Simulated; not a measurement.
Molecular dynamics of CH$_{6}$BClO (part 1 of 5)

System: CH$_{6}$BClO.
Method: RKS revPBE/def2-SVP.

It belongs to a series of runs on one base structure; here: dynamics from the highest image of the converged band. Figures and captions count atoms from 1; the log counts them from 0 in places.

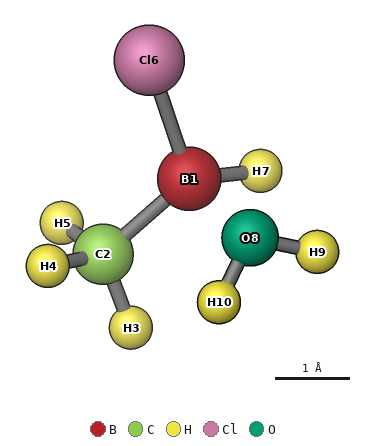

Fig. 1: The starting structure (ball-and-stick view, seen at a tilt; atoms are numbered from 1 in the order of the input). Bond lengths as drawn: B–C 1.60 Å, B–Cl 1.84 Å, B–H 1.23 Å, C–H 1.11 Å and H–O 0.98 Å.

**Input file**
```yaml
crystal:
  periodic: [false, false, false]
  atoms:
    - { symbol: B, position_ang: [0.176421, -0.224373, 0.296661] }
    - { symbol: C, position_ang: [-0.122269, 0.332988, 1.768532] }
    - { symbol: H, position_ang: [-1.157861, 0.125251, 2.120368] }
    - { symbol: H, position_ang: [0.594881, -0.034351, 2.535338] }
    - { symbol: H, position_ang: [-0.018361, 1.438844, 1.754854] }
    - { symbol: Cl, position_ang: [1.905911, -0.056139, -0.295299] }
    - { symbol: H, position_ang: [-0.655407, -0.017525, -0.582141] }
    - { symbol: O, position_ang: [-0.026346, -2.006884, 0.45301] }
    - { symbol: H, position_ang: [-0.786789, -2.235788, -0.117169] }
    - { symbol: H, position_ang: [-0.320783, -2.188422, 1.367545] }
basis:
  gaussian: { orbitals: def2-SVP }
hamiltonian:
  xc: revpbe
md:
  timestep: 0.5
  n_steps: 200
  ensemble: nve
  temperature: 300.0
  initial_velocities: maxwell_boltzmann
  seed: 8209
```

Run on 2 threads of Arm Neoverse V2, 24 GiB of memory available, shared host.

Launch command:
```bash
dft run input.yaml --threads 2 --pin off --max-ram 3072MiB --backend cpu --events-out ev --progress --plain --runs-dir out
```

**Output**
```
Engine: dft, aarch64-unknown-linux-gnu
Functional definition: revPBE
  parameter kappa = 1.245
  parameter beta = 0.06672455060314922
  exchange = pbe_x(kappa = kappa, mu = beta*pi^2/3)
  correlation = pbe_c(beta = beta)
998 factors; their error is unknown
mean field evaluation 1: about -16362.9928 eV, gradient 6.2e1 eV
mean field evaluation 2: about -16349.7266 eV, gradient 9.6e1 eV
mean field evaluation 4: about -16371.6847 eV, gradient 6.0e0 eV
mean field evaluation 8: about -16371.7658 eV, gradient 1.2e-1 eV
mean field evaluation 16: about -16371.7289 eV, gradient 8.0e-5 eV
mean field -16371.72887558 eV, -601.6499390211 hartree, gradient 1.5e-5 eV, S^2 0.000000; 0 other end points of the search recorded, 0 dependent functions left out
the calculation of the forces begins
reference -16371.72891238 eV, -601.6499403734 hartree; 21, 21 occupied and 69, 69 virtual orbitals, 998 factors
md step     0: t =     0.00 fs  T =   300.0 K  F+E_penalty+E_count = -16371.72887558 eV  E_kin = 0.310224 eV  conserved = -16371.41865158 eV  (27 SCF iters)
these checks for a lower state are left out or cut short: starts, cluster_reference, orbital_swaps, neighbouring_geometries, increment
998 factors; their error is unknown
mean field -16371.72124520 eV, -601.6496586100 hartree, gradient 2.1e-5 eV, S^2 0.000000; 0 other end points of the search recorded, 0 dependent functions left out
the calculation of the forces begins
reference -16371.72128207 eV, -601.6496599650 hartree; 21, 21 occupied and 69, 69 virtual orbitals, 998 factors
md step     1: t =     0.50 fs  T =   292.8 K  F+E_penalty+E_count = -16371.72124520 eV  E_kin = 0.302796 eV  conserved = -16371.41844904 eV  (29 SCF iters)
[... from here on the SCF iterations and repeated set-up lines of each step are left out, up to the last step ...]
md step     2: t =     1.00 fs  T =   273.3 K  F+E_penalty+E_count = -16371.70060036 eV  E_kin = 0.282574 eV  conserved = -16371.41802593 eV  (29 SCF iters)
md step     3: t =     1.50 fs  T =   247.4 K  F+E_penalty+E_count = -16371.67342094 eV  E_kin = 0.255863 eV  conserved = -16371.41755836 eV  (29 SCF iters)
md step     4: t =     2.00 fs  T =   222.3 K  F+E_penalty+E_count = -16371.64701918 eV  E_kin = 0.229831 eV  conserved = -16371.41718859 eV  (30 SCF iters)
md step     5: t =     2.50 fs  T =   203.3 K  F+E_penalty+E_count = -16371.62723667 eV  E_kin = 0.210230 eV  conserved = -16371.41700626 eV  (29 SCF iters)
md step     6: t =     3.00 fs  T =   193.3 K  F+E_penalty+E_count = -16371.61695949 eV  E_kin = 0.199910 eV  conserved = -16371.41704914 eV  (30 SCF iters)
md step     7: t =     3.50 fs  T =   191.7 K  F+E_penalty+E_count = -16371.61549609 eV  E_kin = 0.198193 eV  conserved = -16371.41730341 eV  (30 SCF iters)
md step     8: t =     4.00 fs  T =   194.5 K  F+E_penalty+E_count = -16371.61883131 eV  E_kin = 0.201135 eV  conserved = -16371.41769676 eV  (30 SCF iters)
md step     9: t =     4.50 fs  T =   196.1 K  F+E_penalty+E_count = -16371.62084938 eV  E_kin = 0.202758 eV  conserved = -16371.41809136 eV  (29 SCF iters)
md step    10: t =     5.00 fs  T =   190.8 K  F+E_penalty+E_count = -16371.61557121 eV  E_kin = 0.197269 eV  conserved = -16371.41830186 eV  (29 SCF iters)
md step    11: t =     5.50 fs  T =   175.9 K  F+E_penalty+E_count = -16371.60002300 eV  E_kin = 0.181849 eV  conserved = -16371.41817365 eV  (29 SCF iters)
md step    12: t =     6.00 fs  T =   153.5 K  F+E_penalty+E_count = -16371.57647922 eV  E_kin = 0.158766 eV  conserved = -16371.41771322 eV  (28 SCF iters)
md step    13: t =     6.50 fs  T =   130.6 K  F+E_penalty+E_count = -16371.55216597 eV  E_kin = 0.135000 eV  conserved = -16371.41716562 eV  (29 SCF iters)
md step    14: t =     7.00 fs  T =   114.7 K  F+E_penalty+E_count = -16371.53547034 eV  E_kin = 0.118585 eV  conserved = -16371.41688570 eV  (29 SCF iters)
md step    15: t =     7.50 fs  T =   109.9 K  F+E_penalty+E_count = -16371.53068367 eV  E_kin = 0.113638 eV  conserved = -16371.41704570 eV  (29 SCF iters)
md step    16: t =     8.00 fs  T =   114.1 K  F+E_penalty+E_count = -16371.53546643 eV  E_kin = 0.117980 eV  conserved = -16371.41748601 eV  (29 SCF iters)
md step    17: t =     8.50 fs  T =   121.1 K  F+E_penalty+E_count = -16371.54312719 eV  E_kin = 0.125240 eV  conserved = -16371.41788750 eV  (29 SCF iters)
md step    18: t =     9.00 fs  T =   125.0 K  F+E_penalty+E_count = -16371.54733518 eV  E_kin = 0.129294 eV  conserved = -16371.41804156 eV  (28 SCF iters)
md step    19: t =     9.50 fs  T =   123.2 K  F+E_penalty+E_count = -16371.54538877 eV  E_kin = 0.127447 eV  conserved = -16371.41794139 eV  (28 SCF iters)
md step    20: t =    10.00 fs  T =   116.8 K  F+E_penalty+E_count = -16371.53853061 eV  E_kin = 0.120832 eV  conserved = -16371.41769882 eV  (28 SCF iters)
md step    21: t =    10.50 fs  T =   109.2 K  F+E_penalty+E_count = -16371.53035474 eV  E_kin = 0.112916 eV  conserved = -16371.41743913 eV  (29 SCF iters)
md step    22: t =    11.00 fs  T =   104.1 K  F+E_penalty+E_count = -16371.52486145 eV  E_kin = 0.107610 eV  conserved = -16371.41725192 eV  (29 SCF iters)
md step    23: t =    11.50 fs  T =   104.2 K  F+E_penalty+E_count = -16371.52497889 eV  E_kin = 0.107790 eV  conserved = -16371.41718924 eV  (30 SCF iters)
md step    24: t =    12.00 fs  T =   110.6 K  F+E_penalty+E_count = -16371.53167516 eV  E_kin = 0.114401 eV  conserved = -16371.41727375 eV  (29 SCF iters)
md step    25: t =    12.50 fs  T =   121.9 K  F+E_penalty+E_count = -16371.54358326 eV  E_kin = 0.126085 eV  conserved = -16371.41749777 eV  (29 SCF iters)
md step    26: t =    13.00 fs  T =   134.8 K  F+E_penalty+E_count = -16371.55717143 eV  E_kin = 0.139362 eV  conserved = -16371.41780902 eV  (29 SCF iters)
md step    27: t =    13.50 fs  T =   144.6 K  F+E_penalty+E_count = -16371.56764970 eV  E_kin = 0.149552 eV  conserved = -16371.41809788 eV  (28 SCF iters)
md step    28: t =    14.00 fs  T =   147.5 K  F+E_penalty+E_count = -16371.57074804 eV  E_kin = 0.152535 eV  conserved = -16371.41821266 eV  (29 SCF iters)
md step    29: t =    14.50 fs  T =   142.2 K  F+E_penalty+E_count = -16371.56503379 eV  E_kin = 0.146998 eV  conserved = -16371.41803581 eV  (29 SCF iters)
md step    30: t =    15.00 fs  T =   131.5 K  F+E_penalty+E_count = -16371.55356727 eV  E_kin = 0.135965 eV  conserved = -16371.41760223 eV  (28 SCF iters)
md step    31: t =    15.50 fs  T =   121.9 K  F+E_penalty+E_count = -16371.54317182 eV  E_kin = 0.126016 eV  conserved = -16371.41715572 eV  (29 SCF iters)
md step    32: t =    16.00 fs  T =   119.6 K  F+E_penalty+E_count = -16371.54068271 eV  E_kin = 0.123676 eV  conserved = -16371.41700713 eV  (29 SCF iters)
md step    33: t =    16.50 fs  T =   126.8 K  F+E_penalty+E_count = -16371.54835843 eV  E_kin = 0.131092 eV  conserved = -16371.41726598 eV  (29 SCF iters)
md step    34: t =    17.00 fs  T =   139.8 K  F+E_penalty+E_count = -16371.56229062 eV  E_kin = 0.144557 eV  conserved = -16371.41773370 eV  (29 SCF iters)
md step    35: t =    17.50 fs  T =   152.0 K  F+E_penalty+E_count = -16371.57529961 eV  E_kin = 0.157208 eV  conserved = -16371.41809157 eV  (29 SCF iters)
md step    36: t =    18.00 fs  T =   158.1 K  F+E_penalty+E_count = -16371.58168059 eV  E_kin = 0.163525 eV  conserved = -16371.41815547 eV  (29 SCF iters)
md step    37: t =    18.50 fs  T =   156.8 K  F+E_penalty+E_count = -16371.58010940 eV  E_kin = 0.162158 eV  conserved = -16371.41795106 eV  (28 SCF iters)
md step    38: t =    19.00 fs  T =   150.7 K  F+E_penalty+E_count = -16371.57344161 eV  E_kin = 0.155817 eV  conserved = -16371.41762456 eV  (28 SCF iters)
md step    39: t =    19.50 fs  T =   144.3 K  F+E_penalty+E_count = -16371.56657624 eV  E_kin = 0.149246 eV  conserved = -16371.41733006 eV  (28 SCF iters)
md step    40: t =    20.00 fs  T =   142.1 K  F+E_penalty+E_count = -16371.56406467 eV  E_kin = 0.146896 eV  conserved = -16371.41716905 eV  (28 SCF iters)
md step    41: t =    20.50 fs  T =   146.3 K  F+E_penalty+E_count = -16371.56844888 eV  E_kin = 0.151267 eV  conserved = -16371.41718188 eV  (30 SCF iters)
md step    42: t =    21.00 fs  T =   156.8 K  F+E_penalty+E_count = -16371.57955396 eV  E_kin = 0.162195 eV  conserved = -16371.41735938 eV  (29 SCF iters)
md step    43: t =    21.50 fs  T =   171.1 K  F+E_penalty+E_count = -16371.59460219 eV  E_kin = 0.176947 eV  conserved = -16371.41765481 eV  (29 SCF iters)
md step    44: t =    22.00 fs  T =   184.7 K  F+E_penalty+E_count = -16371.60897834 eV  E_kin = 0.190992 eV  conserved = -16371.41798658 eV  (29 SCF iters)
md step    45: t =    22.50 fs  T =   192.8 K  F+E_penalty+E_count = -16371.61758345 eV  E_kin = 0.199346 eV  conserved = -16371.41823710 eV  (30 SCF iters)
md step    46: t =    23.00 fs  T =   191.9 K  F+E_penalty+E_count = -16371.61672982 eV  E_kin = 0.198458 eV  conserved = -16371.41827213 eV  (29 SCF iters)
md step    47: t =    23.50 fs  T =   182.0 K  F+E_penalty+E_count = -16371.60619549 eV  E_kin = 0.188187 eV  conserved = -16371.41800824 eV  (29 SCF iters)
md step    48: t =    24.00 fs  T =   167.1 K  F+E_penalty+E_count = -16371.59035676 eV  E_kin = 0.172841 eV  conserved = -16371.41751599 eV  (29 SCF iters)
md step    49: t =    24.50 fs  T =   154.6 K  F+E_penalty+E_count = -16371.57692584 eV  E_kin = 0.159871 eV  conserved = -16371.41705524 eV  (29 SCF iters)
md step    50: t =    25.00 fs  T =   150.9 K  F+E_penalty+E_count = -16371.57295779 eV  E_kin = 0.156033 eV  conserved = -16371.41692525 eV  (29 SCF iters)
md step    51: t =    25.50 fs  T =   157.8 K  F+E_penalty+E_count = -16371.58041813 eV  E_kin = 0.163204 eV  conserved = -16371.41721405 eV  (29 SCF iters)
md step    52: t =    26.00 fs  T =   171.3 K  F+E_penalty+E_count = -16371.59489507 eV  E_kin = 0.177177 eV  conserved = -16371.41771803 eV  (29 SCF iters)
md step    53: t =    26.50 fs  T =   184.2 K  F+E_penalty+E_count = -16371.60857217 eV  E_kin = 0.190440 eV  conserved = -16371.41813243 eV  (30 SCF iters)
md step    54: t =    27.00 fs  T =   190.0 K  F+E_penalty+E_count = -16371.61479667 eV  E_kin = 0.196516 eV  conserved = -16371.41828048 eV  (29 SCF iters)
md step    55: t =    27.50 fs  T =   186.4 K  F+E_penalty+E_count = -16371.61091061 eV  E_kin = 0.192744 eV  conserved = -16371.41816654 eV  (29 SCF iters)
md step    56: t =    28.00 fs  T =   174.5 K  F+E_penalty+E_count = -16371.59838666 eV  E_kin = 0.180494 eV  conserved = -16371.41789217 eV  (29 SCF iters)
md step    57: t =    28.50 fs  T =   158.4 K  F+E_penalty+E_count = -16371.58136393 eV  E_kin = 0.163794 eV  conserved = -16371.41756980 eV  (29 SCF iters)
md step    58: t =    29.00 fs  T =   142.7 K  F+E_penalty+E_count = -16371.56488012 eV  E_kin = 0.147592 eV  conserved = -16371.41728862 eV  (27 SCF iters)
md step    59: t =    29.50 fs  T =   131.8 K  F+E_penalty+E_count = -16371.55338769 eV  E_kin = 0.136271 eV  conserved = -16371.41711641 eV  (29 SCF iters)
md step    60: t =    30.00 fs  T =   128.1 K  F+E_penalty+E_count = -16371.54961733 eV  E_kin = 0.132516 eV  conserved = -16371.41710170 eV  (29 SCF iters)
md step    61: t =    30.50 fs  T =   132.0 K  F+E_penalty+E_count = -16371.55380111 eV  E_kin = 0.136539 eV  conserved = -16371.41726168 eV  (29 SCF iters)
md step    62: t =    31.00 fs  T =   141.1 K  F+E_penalty+E_count = -16371.56344681 eV  E_kin = 0.145887 eV  conserved = -16371.41756004 eV  (29 SCF iters)
md step    63: t =    31.50 fs  T =   150.9 K  F+E_penalty+E_count = -16371.57398280 eV  E_kin = 0.156091 eV  conserved = -16371.41789142 eV  (29 SCF iters)
md step    64: t =    32.00 fs  T =   157.0 K  F+E_penalty+E_count = -16371.58044827 eV  E_kin = 0.162346 eV  conserved = -16371.41810197 eV  (29 SCF iters)
md step    65: t =    32.50 fs  T =   156.4 K  F+E_penalty+E_count = -16371.57984548 eV  E_kin = 0.161780 eV  conserved = -16371.41806522 eV  (29 SCF iters)
md step    66: t =    33.00 fs  T =   150.1 K  F+E_penalty+E_count = -16371.57296556 eV  E_kin = 0.155177 eV  conserved = -16371.41778819 eV  (29 SCF iters)
md step    67: t =    33.50 fs  T =   141.9 K  F+E_penalty+E_count = -16371.56415173 eV  E_kin = 0.146699 eV  conserved = -16371.41745254 eV  (29 SCF iters)
md step    68: t =    34.00 fs  T =   136.6 K  F+E_penalty+E_count = -16371.55852870 eV  E_kin = 0.141232 eV  conserved = -16371.41729661 eV  (29 SCF iters)
md step    69: t =    34.50 fs  T =   136.4 K  F+E_penalty+E_count = -16371.55848107 eV  E_kin = 0.141067 eV  conserved = -16371.41741418 eV  (29 SCF iters)
md step    70: t =    35.00 fs  T =   139.8 K  F+E_penalty+E_count = -16371.56226205 eV  E_kin = 0.144580 eV  conserved = -16371.41768248 eV  (29 SCF iters)
md step    71: t =    35.50 fs  T =   143.0 K  F+E_penalty+E_count = -16371.56575684 eV  E_kin = 0.147861 eV  conserved = -16371.41789624 eV  (29 SCF iters)
md step    72: t =    36.00 fs  T =   142.7 K  F+E_penalty+E_count = -16371.56553396 eV  E_kin = 0.147596 eV  conserved = -16371.41793752 eV  (29 SCF iters)
md step    73: t =    36.50 fs  T =   138.2 K  F+E_penalty+E_count = -16371.56072178 eV  E_kin = 0.142903 eV  conserved = -16371.41781850 eV  (29 SCF iters)
md step    74: t =    37.00 fs  T =   130.9 K  F+E_penalty+E_count = -16371.55296057 eV  E_kin = 0.135340 eV  conserved = -16371.41762013 eV  (30 SCF iters)
md step    75: t =    37.50 fs  T =   123.6 K  F+E_penalty+E_count = -16371.54522601 eV  E_kin = 0.127799 eV  conserved = -16371.41742705 eV  (30 SCF iters)
md step    76: t =    38.00 fs  T =   119.1 K  F+E_penalty+E_count = -16371.54050372 eV  E_kin = 0.123204 eV  conserved = -16371.41729971 eV  (30 SCF iters)
md step    77: t =    38.50 fs  T =   119.4 K  F+E_penalty+E_count = -16371.54078719 eV  E_kin = 0.123513 eV  conserved = -16371.41727383 eV  (28 SCF iters)
md step    78: t =    39.00 fs  T =   124.9 K  F+E_penalty+E_count = -16371.54647350 eV  E_kin = 0.129111 eV  conserved = -16371.41736216 eV  (30 SCF iters)
md step    79: t =    39.50 fs  T =   134.0 K  F+E_penalty+E_count = -16371.55615052 eV  E_kin = 0.138599 eV  conserved = -16371.41755164 eV  (30 SCF iters)
md step    80: t =    40.00 fs  T =   144.1 K  F+E_penalty+E_count = -16371.56682672 eV  E_kin = 0.149030 eV  conserved = -16371.41779625 eV  (30 SCF iters)
md step    81: t =    40.50 fs  T =   151.5 K  F+E_penalty+E_count = -16371.57470393 eV  E_kin = 0.156691 eV  conserved = -16371.41801265 eV  (30 SCF iters)
md step    82: t =    41.00 fs  T =   153.2 K  F+E_penalty+E_count = -16371.57651880 eV  E_kin = 0.158424 eV  conserved = -16371.41809451 eV  (29 SCF iters)
md step    83: t =    41.50 fs  T =   148.2 K  F+E_penalty+E_count = -16371.57117388 eV  E_kin = 0.153211 eV  conserved = -16371.41796289 eV  (29 SCF iters)
md step    84: t =    42.00 fs  T =   138.5 K  F+E_penalty+E_count = -16371.56086140 eV  E_kin = 0.143219 eV  conserved = -16371.41764226 eV  (29 SCF iters)
md step    85: t =    42.50 fs  T =   128.9 K  F+E_penalty+E_count = -16371.55058076 eV  E_kin = 0.133286 eV  conserved = -16371.41729503 eV  (29 SCF iters)
md step    86: t =    43.00 fs  T =   124.3 K  F+E_penalty+E_count = -16371.54564359 eV  E_kin = 0.128509 eV  conserved = -16371.41713508 eV  (30 SCF iters)
md step    87: t =    43.50 fs  T =   126.9 K  F+E_penalty+E_count = -16371.54851268 eV  E_kin = 0.131258 eV  conserved = -16371.41725455 eV  (31 SCF iters)
md step    88: t =    44.00 fs  T =   135.3 K  F+E_penalty+E_count = -16371.55744767 eV  E_kin = 0.139904 eV  conserved = -16371.41754394 eV  (30 SCF iters)
md step    89: t =    44.50 fs  T =   145.3 K  F+E_penalty+E_count = -16371.56807189 eV  E_kin = 0.150268 eV  conserved = -16371.41780340 eV  (30 SCF iters)
md step    90: t =    45.00 fs  T =   153.2 K  F+E_penalty+E_count = -16371.57631740 eV  E_kin = 0.158409 eV  conserved = -16371.41790825 eV  (30 SCF iters)
md step    91: t =    45.50 fs  T =   157.2 K  F+E_penalty+E_count = -16371.58037328 eV  E_kin = 0.162513 eV  conserved = -16371.41786029 eV  (30 SCF iters)
md step    92: t =    46.00 fs  T =   157.7 K  F+E_penalty+E_count = -16371.58079753 eV  E_kin = 0.163071 eV  conserved = -16371.41772680 eV  (30 SCF iters)
md step    93: t =    46.50 fs  T =   156.7 K  F+E_penalty+E_count = -16371.57957111 eV  E_kin = 0.161997 eV  conserved = -16371.41757398 eV  (30 SCF iters)
md step    94: t =    47.00 fs  T =   156.3 K  F+E_penalty+E_count = -16371.57907017 eV  E_kin = 0.161624 eV  conserved = -16371.41744623 eV  (30 SCF iters)
md step    95: t =    47.50 fs  T =   158.5 K  F+E_penalty+E_count = -16371.58131868 eV  E_kin = 0.163944 eV  conserved = -16371.41737483 eV  (30 SCF iters)
md step    96: t =    48.00 fs  T =   164.5 K  F+E_penalty+E_count = -16371.58745060 eV  E_kin = 0.170066 eV  conserved = -16371.41738440 eV  (28 SCF iters)
md step    97: t =    48.50 fs  T =   173.9 K  F+E_penalty+E_count = -16371.59731677 eV  E_kin = 0.179832 eV  conserved = -16371.41748479 eV  (30 SCF iters)
md step    98: t =    49.00 fs  T =   185.4 K  F+E_penalty+E_count = -16371.60935616 eV  E_kin = 0.191700 eV  conserved = -16371.41765620 eV  (30 SCF iters)
md step    99: t =    49.50 fs  T =   196.4 K  F+E_penalty+E_count = -16371.62095311 eV  E_kin = 0.203115 eV  conserved = -16371.41783763 eV  (30 SCF iters)
md step   100: t =    50.00 fs  T =   204.5 K  F+E_penalty+E_count = -16371.62941904 eV  E_kin = 0.211482 eV  conserved = -16371.41793694 eV  (30 SCF iters)
md step   101: t =    50.50 fs  T =   208.4 K  F+E_penalty+E_count = -16371.63339857 eV  E_kin = 0.215522 eV  conserved = -16371.41787670 eV  (29 SCF iters)
md step   102: t =    51.00 fs  T =   209.2 K  F+E_penalty+E_count = -16371.63398151 eV  E_kin = 0.216319 eV  conserved = -16371.41766259 eV  (29 SCF iters)
md step   103: t =    51.50 fs  T =   209.9 K  F+E_penalty+E_count = -16371.63451707 eV  E_kin = 0.217100 eV  conserved = -16371.41741749 eV  (29 SCF iters)
md step   104: t =    52.00 fs  T =   214.1 K  F+E_penalty+E_count = -16371.63872156 eV  E_kin = 0.221410 eV  conserved = -16371.41731177 eV  (29 SCF iters)
md step   105: t =    52.50 fs  T =   223.1 K  F+E_penalty+E_count = -16371.64815967 eV  E_kin = 0.230737 eV  conserved = -16371.41742295 eV  (29 SCF iters)
md step   106: t =    53.00 fs  T =   235.4 K  F+E_penalty+E_count = -16371.66110504 eV  E_kin = 0.243433 eV  conserved = -16371.41767207 eV  (29 SCF iters)
md step   107: t =    53.50 fs  T =   247.3 K  F+E_penalty+E_count = -16371.67367909 eV  E_kin = 0.255770 eV  conserved = -16371.41790958 eV  (29 SCF iters)
md step   108: t =    54.00 fs  T =   255.3 K  F+E_penalty+E_count = -16371.68207737 eV  E_kin = 0.264038 eV  conserved = -16371.41803921 eV  (29 SCF iters)
md step   109: t =    54.50 fs  T =   257.3 K  F+E_penalty+E_count = -16371.68411015 eV  E_kin = 0.266062 eV  conserved = -16371.41804787 eV  (29 SCF iters)
md step   110: t =    55.00 fs  T =   252.9 K  F+E_penalty+E_count = -16371.67952624 eV  E_kin = 0.261567 eV  conserved = -16371.41795884 eV  (28 SCF iters)
md step   111: t =    55.50 fs  T =   243.6 K  F+E_penalty+E_count = -16371.66970323 eV  E_kin = 0.251905 eV  conserved = -16371.41779838 eV  (29 SCF iters)
```
